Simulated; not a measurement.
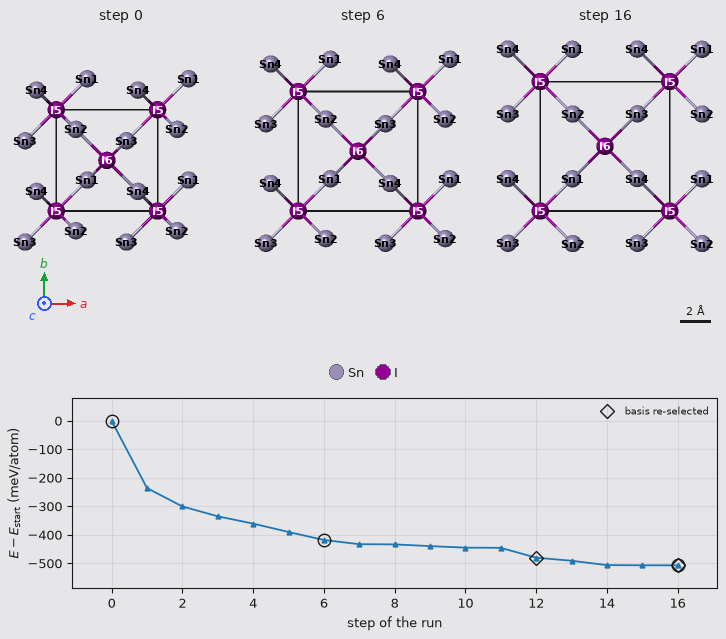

Frames of a relaxation of a crystal of Sn₂I (built on the rutile_136 type) (coarse preliminary run), marked on the history of the run. The picture is a ball-and-stick view of the cell of the calculation, seen along the c axis.

Case: anti-rutile type (P4_2/mnm, No. 136).

Level of theory: DFT PBE, scalar-relativistic, plane waves, PAW.

The input:
```yaml
crystal:
  lattice:
    - [6.768473106, 0.0, 0.0]
    - [0.0, 6.768473106, 0.0]
    - [0.0, 0.0, 4.3595803049]
  atoms:
    - { symbol: Sn, position: [0.306, 0.306, 0.0] }
    - { symbol: Sn, position: [0.194, 0.806, 0.5] }
    - { symbol: Sn, position: [0.694, 0.694, 0.0] }
    - { symbol: Sn, position: [0.806, 0.194, 0.5] }
    - { symbol: I, position: [0.0, 0.0, 0.0] }
    - { symbol: I, position: [0.5, 0.5, 0.5] }
basis:
  ecutwfc: 420
kpoints:
  mp_grid: { grid: [4, 4, 4] }
hamiltonian:
  xc: pbe
scf:
  occupations: { method: gaussian, width: 0.1 }
  lower_state_search: "off"
output:
  forces: true
  stress: true
  eigenvalues: true
relax:
  adjacent_minimum: "off"
  f_tol: 0.04
  max_steps: 70
  cell: { stress_tol: 0.4 }
```

Command:
```bash
dft run input.yaml --threads 1 --pin off --max-ram 2560MiB --backend cpu --events-out ev --progress --plain --runs-dir out
```

> What happens along the run?

The largest moves relative to the cell, 0.70 Å, are those of Sn1, Sn2, Sn3 and Sn4. Sn3 goes along [1 1 0]. I stays in place. The volume changes by +23.8 %, with a = b 6.768 → 8.651 Å (+27.8 %), c 4.360 → 3.305 Å (−24.2 %). Near-neighbour distances that change, for instance: I5–I5 4.360 → 3.305 Å, Sn1–I6 2.864 → 3.486 Å, Sn1–I5 2.929 → 3.047 Å. The space group stays P4_2/mnm (No. 136). The energy falls by 507 meV per atom in 14 accepted moves (16 points after the start). Largest force component: 0.65 eV/Å at the start, 0.0004 eV/Å at the end. Pressure: 11.38 GPa at the start and 0.09 GPa at the end. The SCF was repeated twice at an unchanged geometry on a basis and grid sized afresh for the cell, which shifted the energy by 34.6 meV per atom at most. Energy changes below include the shifts from bases selected anew. From step 0 to 6: Sn atoms move most (0.41 Å), volume +23.6 %, energy −418 meV per atom. From step 6 to 16: Sn atoms move most (0.25 Å), volume +0.2 %, energy −89.0 meV per atom.

```csv
step,"E − E(0), meV/atom","largest force component, eV/Å","pressure, GPa","volume, Å³/atom",note
0,0.00,0.6489,11.38,33.287,
1,-235.78,0.1566,4.32,37.803,
2,-300.16,0.0960,1.33,41.262,
3,-334.69,0.0352,-0.50,43.802,
4,-360.34,0.0515,-1.18,44.167,
5,-389.67,0.0585,-1.16,43.008,
6,-417.72,0.0232,-0.58,41.157,
7,-432.49,0.0425,0.20,39.434,
8,-433.17,0.0501,0.27,39.330,
9,-439.17,0.0294,-1.41,40.149,
10,-444.63,0.0406,0.40,38.617,
11,-445.21,0.0071,0.00,38.951,
12,-479.84,0.0119,1.45,38.951,"same geometry, new basis"
13,-490.53,0.0672,1.70,39.047,
14,-505.85,0.0113,-0.17,41.499,
15,-506.43,0.0004,0.10,41.224,
16,-506.69,0.0004,0.09,41.224,"same geometry, new basis"
```

The PBE cell relaxation behind this (6 atoms in its input) took 4.9 min on one thread of Arm Neoverse V1, with a peak memory of 0.58 GiB. The host was shared, and the program was a development build.
